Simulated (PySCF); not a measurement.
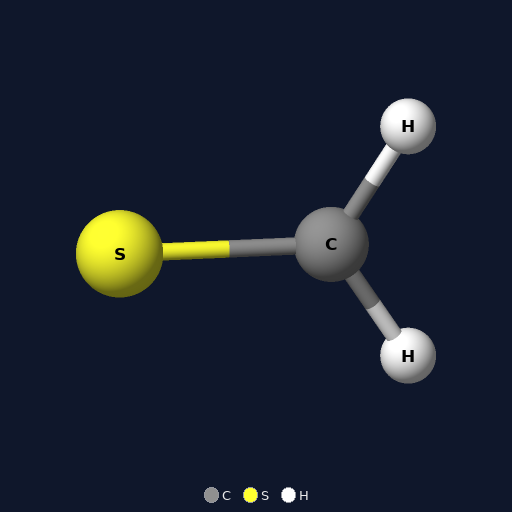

Harmonic vibrations computed with RKS-based PBE0, C def2-TZVP, S def2-TZVP, H def2-TZVP; non-relativistic; density fitting (PySCF 2.14.0) at a stationary point of the same level.

### Is this a minimum or a saddle point?

A minimum: no imaginary frequency, and the lowest mode lies at 1002 cm⁻¹.

### How many vibrational modes are there, and where do they lie?

6 modes: 1002, 1035, 1120, 1491, 3078, 3163 cm⁻¹.

The PySCF run behind this (4 atoms in its input) took 14 s (wall time) on 2 threads of Arm Neoverse V2. The host was shared with other jobs, which can slow a run.
